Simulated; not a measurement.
**C6H9N (2,5-dimethylpyrrole): CCSD/6-31G(d) (spherical functions)**

What is the vertical ionisation energy of C6H9N (2,5-dimethylpyrrole) at CCSD/6-31G* (spherical functions)? 

The results are computed with an electronic-structure code.

33 further runs of the same task are left out: 33 set aside as unsound or not needed. Runs told in other sessions of the task aren't counted.

## Step 1: The molecule

C6H9N: 16 atoms, total charge 0, spin state singlet. SMILES: `Cc1ccc(C)[nH]1`. Geometry: relaxed at PBE0-D4/def2-TZVP.

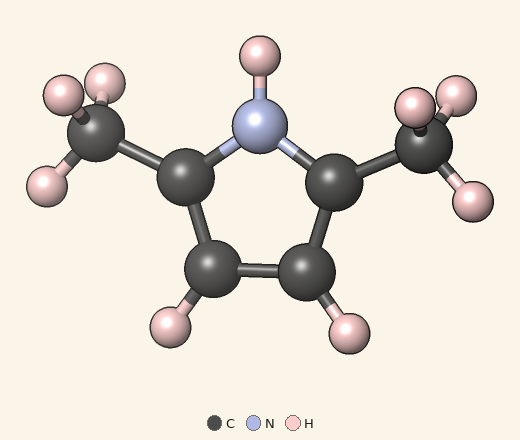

The structure, seen from a chosen angle (carbon dark grey, nitrogen light blue, hydrogen pink).

## Step 2: The energy at CCSD/6-31G(d) (spherical functions)

The input, in.yaml:

```yaml
crystal:
  periodic: [false, false, false]
  atoms:
    - symbol: C
      position_ang: [1.373430, -0.225360, 2.126740]
    - symbol: C
      position_ang: [0.715360, -0.349780, 0.802650]
    - symbol: C
      position_ang: [0.850600, -1.286930, -0.188560]
    - symbol: C
      position_ang: [-0.020630, -0.924170, -1.249300]
    - symbol: C
      position_ang: [-0.669040, 0.226600, -0.882820]
    - symbol: C
      position_ang: [-1.681600, 1.046650, -1.592750]
    - symbol: "N"
      position_ang: [-0.209850, 0.559540, 0.363710]
    - symbol: H
      position_ang: [0.651700, -0.253470, 2.950000]
    - symbol: H
      position_ang: [2.069190, -1.051960, 2.270600]
    - symbol: H
      position_ang: [1.942630, 0.705800, 2.218280]
    - symbol: H
      position_ang: [1.507880, -2.142310, -0.151800]
    - symbol: H
      position_ang: [-0.160260, -1.447730, -2.182800]
    - symbol: H
      position_ang: [-1.332900, 2.069590, -1.770060]
    - symbol: H
      position_ang: [-1.901130, 0.600910, -2.562900]
    - symbol: H
      position_ang: [-2.623370, 1.110430, -1.037370]
    - symbol: H
      position_ang: [-0.512010, 1.362190, 0.886370]
basis:
  gaussian: {orbitals: 6-31G_st_-spherical.json}
correlation: {method: ccsd, frozen_orbitals: {C: 1, H: 0, "N": 1}}
accuracy: high
scf: {omitted_lower_state_checks: [cluster_reference, increment]}
```

The basis set 6-31G* is read from a file made from the Basis Set Exchange's data (not shown).

Started as:

```sh
$ dft run in.yaml --threads 1 --pin off --max-ram 3480MiB --events-out events.jsonl --progress --plain --runs-dir runs
```

What it wrote, cut to the lines that bear on the results:

```text
Warning: RAYON_NUM_THREADS=1 ignored (pool sized by the plan → 1); use --threads N
Functional definition: HF
  name "HF"
[...]
2959 factors; integrals over basis functions are off by at most 3.5e-9 eV
[...]
mean field -7806.57791885 eV, -286.8864470293 hartree, gradient 2.4e-8 eV, S^2 0.000000; 0 other end points of the search recorded, 0 dependent functions left out
7 core orbitals not correlated: weight in the atoms' cores, before any rotation towards them, 1.000 or more for the frozen orbitals, at most 0.000 for the correlated occupied ones
reference -7806.57791885 eV, -286.8864470293 hartree; 19, 19 occupied and 90, 90 virtual orbitals, 2959 factors
second order -25.22979831 eV of doubles, -0.00000000 eV of singles
cycle   1  -25.75151977 eV  change   -5.2e-1 eV  update   1.2e-1
[...]
cycle  20  -26.62528080 eV  change    1.7e-9 eV  update   2.7e-9
Total energy: -7833.20319965 eV, -287.8649080512 hartree
Checks for a lower state left out: cluster_reference, increment
```

It took 85 s on 1 thread of Arm Neoverse V2, shared host; peak memory 1.3 GiB.

## Step 3: The doublet cation, same level

The input, job.yaml:

```yaml
crystal:
  periodic: [false, false, false]
  atoms:
    - {symbol: C, position_ang: [1.373430, -0.225360, 2.126740]}
    - {symbol: C, position_ang: [0.715360, -0.349780, 0.802650]}
    - {symbol: C, position_ang: [0.850600, -1.286930, -0.188560]}
    - {symbol: C, position_ang: [-0.020630, -0.924170, -1.249300]}
    - {symbol: C, position_ang: [-0.669040, 0.226600, -0.882820]}
    - {symbol: C, position_ang: [-1.681600, 1.046650, -1.592750]}
    - {symbol: N, position_ang: [-0.209850, 0.559540, 0.363710]}
    - {symbol: H, position_ang: [0.651700, -0.253470, 2.950000]}
    - {symbol: H, position_ang: [2.069190, -1.051960, 2.270600]}
    - {symbol: H, position_ang: [1.942630, 0.705800, 2.218280]}
    - {symbol: H, position_ang: [1.507880, -2.142310, -0.151800]}
    - {symbol: H, position_ang: [-0.160260, -1.447730, -2.182800]}
    - {symbol: H, position_ang: [-1.332900, 2.069590, -1.770060]}
    - {symbol: H, position_ang: [-1.901130, 0.600910, -2.562900]}
    - {symbol: H, position_ang: [-2.623370, 1.110430, -1.037370]}
    - {symbol: H, position_ang: [-0.512010, 1.362190, 0.886370]}
basis:
  gaussian: {orbitals: 6-31G_st_-spherical.json}
correlation: {method: ccsd, frozen_orbitals: {C: 1, H: 0, "N": 1}}
total_charge: 1
scf: {omitted_lower_state_checks: [cluster_reference, increment]}
accuracy: high
magnetization: {spin_polarized: true, initial_magnetization: 1}
```

The basis set 6-31G* is read from a file made from the Basis Set Exchange's data (not shown).

Started as:

```sh
$ dft run job.yaml --threads 1 --pin off --max-ram 3480MiB --events-out events.jsonl --progress --plain --runs-dir runs
```

What it wrote, cut to the lines that bear on the results:

```text
Warning: RAYON_NUM_THREADS=1 ignored (pool sized by the plan → 1); use --threads N
[... 2 set-up lines as earlier in the session ...]
[...]
2959 factors; integrals over basis functions are off by at most 3.5e-9 eV
[...]
mean field -7800.47860914 eV, -286.6623015315 hartree, gradient 1.8e-8 eV, S^2 0.790989; 2 other end points of the search recorded, 0 dependent functions left out
7 core orbitals not correlated: weight in the atoms' cores, before any rotation towards them, 1.000 or more for the frozen orbitals, at most 0.000 for the correlated occupied ones
reference -7800.47860914 eV, -286.6623015315 hartree; 19, 18 occupied and 90, 91 virtual orbitals, 2959 factors
second order -24.03342550 eV of doubles, -0.00000000 eV of singles
cycle   1  -24.83192902 eV  change   -8.0e-1 eV  update   1.2e-1
[...]
cycle  26  -25.70214899 eV  change    2.4e-9 eV  update   4.1e-9
Total energy: -7826.18075813 eV, -287.6068380855 hartree
Checks for a lower state left out: cluster_reference, increment
```

Run time: 6.3 min. Hardware: 1 thread of Arm Neoverse V2, shared host; peak memory 3 GiB.

## Step 4: What came out

Level: CCSD/6-31G* (spherical functions), 7 core orbitals frozen.

| quantity | value |
| --- | --- |
| singlet C6H9N: total energy | -287.86491 Eh |
| singlet C6H9N: correlation energy (7 core orbitals frozen) | -978.5 mEh |
| singlet C6H9N: T1 diagnostic | 0.010 |
| doublet cation: total energy | -287.60684 Eh |
| doublet cation: correlation energy (7 core orbitals frozen) | -944.5 mEh |
| doublet cation: ⟨S²⟩ of the reference determinant | 0.791 |
| doublet cation: T1 diagnostic | 0.015 |
| vertical ionisation energy (to the doublet cation) | 7.022 eV |

What this shows: Removing an electron at fixed nuclei costs 7.02 eV (678 kJ/mol).
